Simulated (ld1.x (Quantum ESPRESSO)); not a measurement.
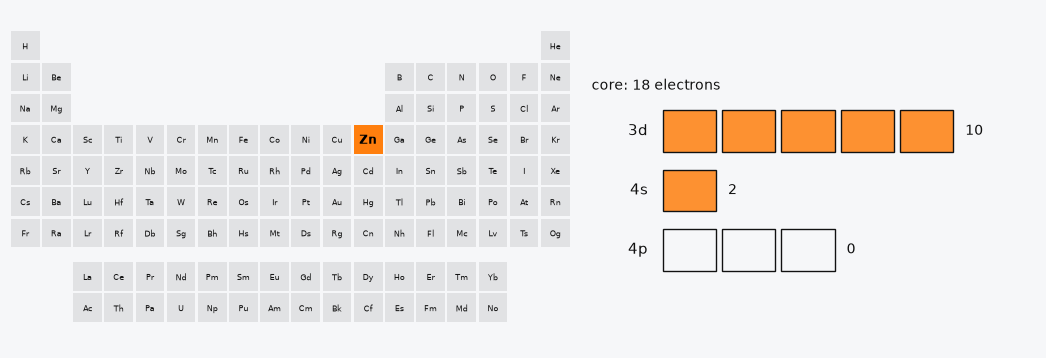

Left, the place of zinc in the periodic table; right, the valence shells of the reference configuration: a box for each of the 2l + 1 orbitals, shaded by the share of the shell that is filled, with the electron count at the right.

## Run report: Zn, pseudopotential generation (part 1 of 2)

Zinc (Zn, Z = 30), core [Ar], reference valence 3d10 4s2 4p0, valence charge 12. Computed at this level: RRKJ potential, PBE, fully relativistic, made with ld1.x (Quantum ESPRESSO) 7.5.

## Input file
```
 &input
   title='Zn', zed=30., rel=2, dft='PBE', iswitch=3,
   config='[Ar] 3d10 4s2 4p0', rel_dist='average',
   nld=5, rlderiv=3.30, eminld=-3.0, emaxld=5.0, deld=0.02
 /
 &inputp
   pseudotype=2, tm=.false., rho0=0.005, lloc=2,
   nlcc=.true., new_core_ps=.true., rcore=0.95,
   file_pseudopw='Zn.UPF', file_wfcaegen='ae.wfc', file_wfcncgen='nc.wfc', file_beta='beta', file_chi='chi'
 /
3
4S  1  0   2.00   0.00  2.30  2.30  0.0
4P  2  1   0.00   0.00  3.05  3.05  0.0
3D  3  2  10.00   0.00  0.95  0.95  0.0
 &test
   configts(1)='3d10 4s2 4p0'
 /
```

## Input of the test run
```
 &input
   title='Zn', zed=30., rel=2, dft='PBE', iswitch=2,
   config='[Ar] 3d10 4s2 4p0', rel_dist='average'
 /
 &test
   file_pseudo='Zn.UPF', nconf=8,
   configts(1)='3d10 4s2 4p0',
   configts(2)='3d10 4s1 4p0',
   configts(3)='3d10 4s0 4p0',
   configts(4)='3d9 4s0 4p0',
   configts(5)='3d9 4s2 4p0',
   configts(6)='3d9 4s2 4p1',
   configts(7)='3d10 4s1 4p1',
   configts(8)='3d10 4s0 4p2'
 /
```

Hardware: 1 CPU thread, shared host.

Command:
```bash
ld1.x < Zn.in > Zn.out
```

## The program's output
```
     Program LD1 v.7.5
     --------------------------- All-electron run ----------------------------

     Zn
     dirac relativistic calculation

     atomic number is 30.00
     dft =PBE   lsd =0 sic =0 latt =0  beta=0.20 tr2=1.0E-14
     Exchange-correlation= PBE
                           (   1   4   3   4   0   0   0)
     mesh =1201 r(mesh) =  99.36527 a.u. xmin = -7.00 dx = 0.01250
     1 Ry =  13.60569312 eV, c = 137.03599908

     n l j   nl                  e(Ry)          e(Ha)          e(eV)
     Spin orbit split results
     1 0 0.5 1S 1( 2.00)      -699.9404      -349.9702     -9523.1746
     2 0 0.5 2S 1( 2.00)       -85.1048       -42.5524     -1157.9093
     2 1 0.5 2P 1( 2.00)       -74.9447       -37.4723     -1019.6743
     2 1 1.5 2P 1( 4.00)       -73.1901       -36.5950      -995.8018
     3 0 0.5 3S 1( 2.00)        -9.4956        -4.7478      -129.1944
     3 1 0.5 3P 1( 2.00)        -6.2799        -3.1399       -85.4421
     3 1 1.5 3P 1( 4.00)        -6.0546        -3.0273       -82.3776
     3 2 1.5 3D 1( 4.00)        -0.7610        -0.3805       -10.3541
     3 2 2.5 3D 1( 6.00)        -0.7348        -0.3674        -9.9976
     4 0 0.5 4S 1( 2.00)        -0.4394        -0.2197        -5.9781
     4 1 0.5 4P 1( 0.00)        -0.0850        -0.0425        -1.1559
     4 1 1.5 4P 1( 0.00)        -0.0806        -0.0403        -1.0968
     Averaged results
     1 0     1S 1( 2.00)      -699.9404      -349.9702     -9523.1746
     2 0     2S 1( 2.00)       -85.1048       -42.5524     -1157.9093
     2 1     2P 1( 6.00)       -73.7749       -36.8875     -1003.7593
     3 0     3S 1( 2.00)        -9.4956        -4.7478      -129.1944
     3 1     3P 1( 6.00)        -6.1297        -3.0649       -83.3991
     3 2     3D 1(10.00)        -0.7453        -0.3726       -10.1402
     4 0     4S 1( 2.00)        -0.4394        -0.2197        -5.9781
     4 1     4P 1( 0.00)        -0.0821        -0.0410        -1.1165

     final scf error:  9.4E-15 reached in  27 iterations

     Etot =   -3592.171991 Ry,   -1796.085996 Ha,  -48873.989757 eV

     Ekin =    3658.908404 Ry,    1829.454202 Ha,   49781.984913 eV
     Encl =   -8666.167699 Ry,   -4333.083849 Ha, -117909.218259 eV
     Eh   =    1558.237903 Ry,     779.118951 Ha,   21200.906719 eV
     Exc  =    -143.150600 Ry,     -71.575300 Ha,   -1947.663130 eV

     normalization and overlap integrals

     s(1S/1S) =  1.000000  <r> =   0.0503  <r2> =    0.0034  r(max) =   0.0329
     s(2S/2S) =  1.000000  <r> =   0.2260  <r2> =    0.0603  r(max) =   0.1894
     s(2P/2P) =  1.000000  <r> =   0.1959  <r2> =    0.0472  r(max) =   0.1513
     s(2P/2P) =  1.000000  <r> =   0.1993  <r2> =    0.0487  r(max) =   0.1532
     s(3S/3S) =  1.000000  <r> =   0.6809  <r2> =    0.5360  r(max) =   0.5908
     s(3P/3P) =  1.000000  <r> =   0.7060  <r2> =    0.5893  r(max) =   0.5835
     s(3P/3P) =  1.000000  <r> =   0.7168  <r2> =    0.6076  r(max) =   0.5983
     s(3D/3D) =  1.000000  <r> =   0.9064  <r2> =    1.1183  r(max) =   0.5620
     s(3D/3D) =  1.000000  <r> =   0.9151  <r2> =    1.1423  r(max) =   0.5691
     s(4S/4S) =  1.000000  <r> =   2.6548  <r2> =    8.2944  r(max) =   2.0882
     s(4P/4P) =  1.000000  <r> =   4.2846  <r2> =   22.6720  r(max) =   3.0383
     s(4P/4P) =  1.000000  <r> =   4.3711  <r2> =   23.5960  r(max) =   3.1152

     ------------------------ End of All-electron run ------------------------

     --------------------- Generating NC pseudopotential ---------------------

      Generating local pot.: lloc=2, j= 1.50, matching radius rcloc =   0.9500

      Generating local pot.: lloc=2, j= 2.50, matching radius rcloc =   0.9500

      Computing core charge for nlcc:

       r > 0.95 : true rho core
      Core charge pseudized with two Bessel functions
      Integrated core pseudo-charge :   9.91

     Fully relativistic calculation: |psi|^2

     Wfc 4S LC norm =  0.99996240 SC norm =  0.00003660 missing  0.00000100

     Wfc 4P LC norm =  0.99998584 SC norm =  0.00001409 missing  0.00000007

     Wfc 4P LC norm =  0.99998642 SC norm =  0.00001131 missing  0.00000227

      Wfc   4S  rcut= 2.279  Estimated cut-off energy=        8.75 Ry
      Using 4 Bessel functions for this wfc, rho(0) = 0.005
      This function has    0 nodes for 0 < r <    2.279

      Wfc   4P  rcut= 3.077  Estimated cut-off energy=       18.35 Ry
      This function has    0 nodes for 0 < r <    3.077

      Wfc   4P  rcut= 3.077  Estimated cut-off energy=       18.33 Ry
      This function has    0 nodes for 0 < r <    3.077

     ------------------- End of pseudopotential generation -------------------

     --------------------------- All-electron run ----------------------------

     Zn
     dirac relativistic calculation

     atomic number is 30.00
     dft =PBE   lsd =0 sic =0 latt =0  beta=0.20 tr2=1.0E-14
     Exchange-correlation= PBE
                           (   1   4   3   4   0   0   0)
     mesh =1201 r(mesh) =  99.36527 a.u. xmin = -7.00 dx = 0.01250
     1 Ry =  13.60569312 eV, c = 137.03599908

     n l j   nl                  e(Ry)          e(Ha)          e(eV)
     Spin orbit split results
     1 0 0.5 1S 1( 2.00)      -699.9404      -349.9702     -9523.1746
     2 0 0.5 2S 1( 2.00)       -85.1048       -42.5524     -1157.9093
     2 1 0.5 2P 1( 2.00)       -74.9447       -37.4723     -1019.6743
     2 1 1.5 2P 1( 4.00)       -73.1901       -36.5950      -995.8018
     3 0 0.5 3S 1( 2.00)        -9.4956        -4.7478      -129.1944
     3 1 0.5 3P 1( 2.00)        -6.2799        -3.1399       -85.4421
     3 1 1.5 3P 1( 4.00)        -6.0546        -3.0273       -82.3776
     3 2 1.5 3D 1( 4.00)        -0.7610        -0.3805       -10.3541
     3 2 2.5 3D 1( 6.00)        -0.7348        -0.3674        -9.9976
     4 0 0.5 4S 1( 2.00)        -0.4394        -0.2197        -5.9781
     4 1 0.5 4P 1( 0.00)        -0.0850        -0.0425        -1.1559
     4 1 1.5 4P 1( 0.00)        -0.0806        -0.0403        -1.0968
     Averaged results
     1 0     1S 1( 2.00)      -699.9404      -349.9702     -9523.1746
     2 0     2S 1( 2.00)       -85.1048       -42.5524     -1157.9093
     2 1     2P 1( 6.00)       -73.7749       -36.8875     -1003.7593
     3 0     3S 1( 2.00)        -9.4956        -4.7478      -129.1944
     3 1     3P 1( 6.00)        -6.1297        -3.0649       -83.3991
     3 2     3D 1(10.00)        -0.7453        -0.3726       -10.1402
     4 0     4S 1( 2.00)        -0.4394        -0.2197        -5.9781
     4 1     4P 1( 0.00)        -0.0821        -0.0410        -1.1165

     final scf error:  9.4E-15 reached in  27 iterations

     Etot =   -3592.171991 Ry,   -1796.085996 Ha,  -48873.989757 eV

     Ekin =    3658.908404 Ry,    1829.454202 Ha,   49781.984913 eV
     Encl =   -8666.167699 Ry,   -4333.083849 Ha, -117909.218259 eV
     Eh   =    1558.237903 Ry,     779.118951 Ha,   21200.906719 eV
     Exc  =    -143.150600 Ry,     -71.575300 Ha,   -1947.663130 eV

     normalization and overlap integrals

     s(1S/1S) =  1.000000  <r> =   0.0503  <r2> =    0.0034  r(max) =   0.0329
     s(2S/2S) =  1.000000  <r> =   0.2260  <r2> =    0.0603  r(max) =   0.1894
     s(2P/2P) =  1.000000  <r> =   0.1959  <r2> =    0.0472  r(max) =   0.1513
     s(2P/2P) =  1.000000  <r> =   0.1993  <r2> =    0.0487  r(max) =   0.1532
     s(3S/3S) =  1.000000  <r> =   0.6809  <r2> =    0.5360  r(max) =   0.5908
     s(3P/3P) =  1.000000  <r> =   0.7060  <r2> =    0.5893  r(max) =   0.5835
     s(3P/3P) =  1.000000  <r> =   0.7168  <r2> =    0.6076  r(max) =   0.5983
     s(3D/3D) =  1.000000  <r> =   0.9064  <r2> =    1.1183  r(max) =   0.5620
     s(3D/3D) =  1.000000  <r> =   0.9151  <r2> =    1.1423  r(max) =   0.5691
     s(4S/4S) =  1.000000  <r> =   2.6548  <r2> =    8.2944  r(max) =   2.0882
     s(4P/4P) =  1.000000  <r> =   4.2846  <r2> =   22.6720  r(max) =   3.0383
     s(4P/4P) =  1.000000  <r> =   4.3711  <r2> =   23.5960  r(max) =   3.1152

     ------------------------ End of All-electron run ------------------------

     Computing logarithmic derivative in   3.29555
     Computing logarithmic derivative in   3.29555
     Computing the partial wave expansion
     R is outside the sphere for l=    0 j= 0.50
     R is outside the sphere for l=    1 j= 0.50
     R is outside the sphere for l=    1 j= 1.50
       no projector for channel:   2
       no projector for channel:   2

     ---------------------- Testing the pseudopotential ----------------------

     Zn
     dirac relativistic calculation

     atomic number is 30.00   valence charge is 12.00
     dft =PBE   lsd =0 sic =0 latt =0  beta=0.20 tr2=1.0E-14
     mesh =1201 r(mesh) =  99.36527 xmin = -7.00 dx = 0.01250

     n l  j  nl             e AE (Ry)       e PS (Ry)    De AE-PS (Ry)
     3 2 1.5 3D   1( 4.00)       -0.76101       -0.74524       -0.01577  !
     3 2 2.5 3D   1( 6.00)       -0.73481       -0.74524        0.01043  !
     1 0 0.5 4S   1( 2.00)       -0.43938       -0.43938        0.00000
     2 1 0.5 4P   1( 0.00)       -0.08496       -0.08496       -0.00000
     2 1 1.5 4P   1( 0.00)       -0.08061       -0.08061        0.00000

     eps = 6.4E-15  iter = 19

     Etot =   -3592.171991 Ry,   -1796.085996 Ha,  -48873.989757 eV
     Etotps =  -149.495384 Ry,     -74.747692 Ha,   -2033.988320 eV

     Ekin =     194.163383 Ry,      97.081691 Ha,    2641.727398 eV
     Encl =    -416.786936 Ry,    -208.393468 Ha,   -5670.675145 eV
     Ehrt =     121.341318 Ry,      60.670659 Ha,    1650.932735 eV
     Ecxc =     -49.337057 Ry,     -24.668528 Ha,    -671.264856 eV
     (Ecc =     -22.569901 Ry,     -11.284951 Ha,    -307.079149 eV)
     Epseu=       1.123908 Ry,       0.561954 Ha,      15.291548 eV

     ---------------------- End of pseudopotential test ----------------------
```

## Output of the test run (extracts)
```
     ---------------------- Testing the pseudopotential ----------------------

     Zn
     dirac relativistic calculation

     atomic number is 30.00   valence charge is 12.00
     dft =PBE   lsd =0 sic =0 latt =0  beta=0.20 tr2=1.0E-14
     mesh =1201 r(mesh) =  99.36527 xmin = -7.00 dx = 0.01250

     n l  j  nl             e AE (Ry)       e PS (Ry)    De AE-PS (Ry)
     3 2 1.5 3D   1( 4.00)       -0.76101       -0.74524       -0.01577  !
     3 2 2.5 3D   1( 6.00)       -0.73481       -0.74524        0.01043  !
     1 0 0.5 4S   1( 2.00)       -0.43938       -0.43938        0.00000
     2 1 0.5 4P   1( 0.00)       -0.08496       -0.08496       -0.00000
     2 1 1.5 4P   1( 0.00)       -0.08061       -0.08061        0.00000

     eps = 6.8E-15  iter = 18

     Etot =   -3592.171991 Ry,   -1796.085996 Ha,  -48873.989757 eV
     Etotps =  -149.495385 Ry,     -74.747693 Ha,   -2033.988337 eV

     Ekin =     194.163381 Ry,      97.081690 Ha,    2641.727372 eV
     Encl =    -416.786935 Ry,    -208.393468 Ha,   -5670.675138 eV
     Ehrt =     121.341318 Ry,      60.670659 Ha,    1650.932736 eV
     Ecxc =     -49.337057 Ry,     -24.668528 Ha,    -671.264856 eV
     (Ecc =     -22.569901 Ry,     -11.284951 Ha,    -307.079149 eV)
     Epseu=       1.123908 Ry,       0.561954 Ha,      15.291549 eV

     ---------------------- End of pseudopotential test ----------------------

     ---------------------- Testing the pseudopotential ----------------------

     Zn
     dirac relativistic calculation

     atomic number is 30.00   valence charge is 12.00
     dft =PBE   lsd =0 sic =0 latt =0  beta=0.20 tr2=1.0E-14
     mesh =1201 r(mesh) =  99.36527 xmin = -7.00 dx = 0.01250

     n l  j  nl             e AE (Ry)       e PS (Ry)    De AE-PS (Ry)
     3 2 1.5 3D   1( 4.00)       -1.46810       -1.44764       -0.02046  !
     3 2 2.5 3D   1( 6.00)       -1.44170       -1.44764        0.00594  !
     1 0 0.5 4S   1( 1.00)       -1.02872       -1.02995        0.00123
     2 1 0.5 4P   1( 0.00)       -0.57771       -0.57841        0.00070
     2 1 1.5 4P   1( 0.00)       -0.56868       -0.56936        0.00068

     eps = 3.3E-15  iter = 17

     Etot =   -3591.445205 Ry,   -1795.722603 Ha,  -48864.101330 eV
     Etotps =  -148.768157 Ry,     -74.384079 Ha,   -2024.093893 eV
     dEtot_ae =       0.726786 Ry
     dEtot_ps =       0.727228 Ry,   Delta E=      -0.000442 Ry

     Ekin =     195.100511 Ry,      97.550255 Ha,    2654.477677 eV
     Encl =    -408.958570 Ry,    -204.479285 Ha,   -5564.164805 eV
     Ehrt =     113.301841 Ry,      56.650920 Ha,    1541.550076 eV
     Ecxc =     -48.952193 Ry,     -24.476096 Ha,    -666.028511 eV
     (Ecc =     -22.569901 Ry,     -11.284951 Ha,    -307.079149 eV)
     Epseu=       0.740254 Ry,       0.370127 Ha,      10.071671 eV

     ---------------------- End of pseudopotential test ----------------------

     ---------------------- Testing the pseudopotential ----------------------

     Zn
     dirac relativistic calculation

     atomic number is 30.00   valence charge is 12.00
     dft =PBE   lsd =0 sic =0 latt =0  beta=0.20 tr2=1.0E-14
     mesh =1201 r(mesh) =  99.36527 xmin = -7.00 dx = 0.01250

     n l  j  nl             e AE (Ry)       e PS (Ry)    De AE-PS (Ry)
     3 2 1.5 3D   1( 4.00)       -2.28373       -2.25991       -0.02382  !
     3 2 2.5 3D   1( 6.00)       -2.25704       -2.25991        0.00287
     1 0 0.5 4S   1( 0.00)       -1.69247       -1.69828        0.00582  !
     2 1 0.5 4P   1( 0.00)       -1.16002       -1.16454        0.00452
     2 1 1.5 4P   1( 0.00)       -1.14627       -1.15073        0.00446

     eps = 5.8E-15  iter = 17

     Etot =   -3590.089669 Ry,   -1795.044835 Ha,  -48845.658323 eV
     Etotps =  -147.409530 Ry,     -73.704765 Ha,   -2005.608828 eV
     dEtot_ae =       2.082322 Ry
     dEtot_ps =       2.085855 Ry,   Delta E=      -0.003533 Ry

     Ekin =     196.466159 Ry,      98.233080 Ha,    2673.058269 eV
     Encl =    -400.047639 Ry,    -200.023820 Ha,   -5442.925413 eV
     Ehrt =     104.717725 Ry,      52.358863 Ha,    1424.757234 eV
     Ecxc =     -48.545775 Ry,     -24.272888 Ha,    -660.498918 eV
     (Ecc =     -22.569901 Ry,     -11.284951 Ha,    -307.079149 eV)

     ---------------------- End of pseudopotential test ----------------------

     ---------------------- Testing the pseudopotential ----------------------

     Zn
     dirac relativistic calculation

     atomic number is 30.00   valence charge is 12.00
     dft =PBE   lsd =0 sic =0 latt =0  beta=0.20 tr2=1.0E-14
     mesh =1201 r(mesh) =  99.36527 xmin = -7.00 dx = 0.01250

     n l  j  nl             e AE (Ry)       e PS (Ry)    De AE-PS (Ry)
     3 2 1.5 3D   1( 3.60)       -3.74477       -3.74869        0.00392
     3 2 2.5 3D   1( 5.40)       -3.71572       -3.74869        0.03298  !
     1 0 0.5 4S   1( 0.00)       -2.61335       -2.94221        0.32886  !
     2 1 0.5 4P   1( 0.00)       -1.97212       -1.97212        0.00000
     2 1 1.5 4P   1( 0.00)       -1.95132       -1.95132        0.00000

     eps = 2.9E-15  iter = 14

     Etot =   -3587.110496 Ry,   -1793.555248 Ha,  -48805.124606 eV
     Etotps =  -144.426241 Ry,     -72.213121 Ha,   -1965.019115 eV
     dEtot_ae =       5.061495 Ry
     dEtot_ps =       5.069144 Ry,   Delta E=      -0.007649 Ry

     Ekin =     190.703291 Ry,      95.351646 Ha,    2594.650455 eV
     Encl =    -378.406798 Ry,    -189.203399 Ha,   -5148.486763 eV
     Ehrt =      90.314992 Ry,      45.157496 Ha,    1228.798070 eV
     Ecxc =     -47.037727 Ry,     -23.518863 Ha,    -639.980878 eV
     (Ecc =     -22.569901 Ry,     -11.284951 Ha,    -307.079149 eV)

     ---------------------- End of pseudopotential test ----------------------

     ---------------------- Testing the pseudopotential ----------------------

     Zn
     dirac relativistic calculation

     atomic number is 30.00   valence charge is 12.00
     dft =PBE   lsd =0 sic =0 latt =0  beta=0.20 tr2=1.0E-14
     mesh =1201 r(mesh) =  99.36527 xmin = -7.00 dx = 0.01250

     n l  j  nl             e AE (Ry)       e PS (Ry)    De AE-PS (Ry)
     3 2 1.5 3D   1( 3.60)       -1.95088       -1.94884       -0.00205
     3 2 2.5 3D   1( 5.40)       -1.92243       -1.94884        0.02641  !
     1 0 0.5 4S   1( 2.00)       -1.16792       -1.16235       -0.00558  !
     2 1 0.5 4P   1( 0.00)       -0.66739       -0.71024        0.04285  !
     2 1 1.5 4P   1( 0.00)       -0.65603       -0.65603        0.00000

     eps = 6.0E-15  iter = 14

     Etot =   -3590.856284 Ry,   -1795.428142 Ha,  -48856.088643 eV
     Etotps =  -148.172593 Ry,     -74.086296 Ha,   -2015.990826 eV
     dEtot_ae =       1.315708 Ry
     dEtot_ps =       1.322793 Ry,   Delta E=      -0.007085 Ry

     Ekin =     188.435526 Ry,      94.217763 Ha,    2563.795942 eV
     Encl =    -398.753545 Ry,    -199.376772 Ha,   -5425.318361 eV
     Ehrt =     108.239909 Ry,      54.119955 Ha,    1472.678987 eV
     Ecxc =     -48.077293 Ry,     -24.038647 Ha,    -654.124898 eV
     (Ecc =     -22.569901 Ry,     -11.284951 Ha,    -307.079149 eV)
     Epseu=       1.982810 Ry,       0.991405 Ha,      26.977504 eV

     ---------------------- End of pseudopotential test ----------------------

     ---------------------- Testing the pseudopotential ----------------------

     Zn
     dirac relativistic calculation

     atomic number is 30.00   valence charge is 12.00
     dft =PBE   lsd =0 sic =0 latt =0  beta=0.20 tr2=1.0E-14
     mesh =1201 r(mesh) =  99.36527 xmin = -7.00 dx = 0.01250

     n l  j  nl             e AE (Ry)       e PS (Ry)    De AE-PS (Ry)
     3 2 1.5 3D   1( 3.60)       -1.35425       -1.36184        0.00760  !
     3 2 2.5 3D   1( 5.40)       -1.32585       -1.36184        0.03599  !
     1 0 0.5 4S   1( 2.00)       -0.63620       -0.63354       -0.00266
     2 1 0.5 4P   1( 0.33)       -0.19596       -0.19343       -0.00253
     2 1 1.5 4P   1( 0.67)       -0.18817       -0.18549       -0.00267

     eps = 8.9E-15  iter = 21

     Etot =   -3591.272167 Ry,   -1795.636083 Ha,  -48861.747025 eV
     Etotps =  -148.583911 Ry,     -74.291955 Ha,   -2021.587092 eV
     dEtot_ae =       0.899824 Ry
     dEtot_ps =       0.911475 Ry,   Delta E=      -0.011650 Ry

     Ekin =     188.646009 Ry,      94.323005 Ha,    2566.659711 eV
     Encl =    -405.653418 Ry,    -202.826709 Ha,   -5519.195914 eV
     Ehrt =     114.913239 Ry,      57.456619 Ha,    1563.474262 eV
     Ecxc =     -48.413201 Ry,     -24.206600 Ha,    -658.695150 eV
     (Ecc =     -22.569901 Ry,     -11.284951 Ha,    -307.079149 eV)
     Epseu=       1.923459 Ry,       0.961730 Ha,      26.169999 eV

     ---------------------- End of pseudopotential test ----------------------
```

(Continued in part 2.) Outcome of the run: generated, with a ghost state; no spin-orbit splitting in 3d; the pseudo-atom misses its reference levels by up to 0.21 eV (3d).

The calculation behind this took 3.8 s of wall time on one thread (processor not recorded).
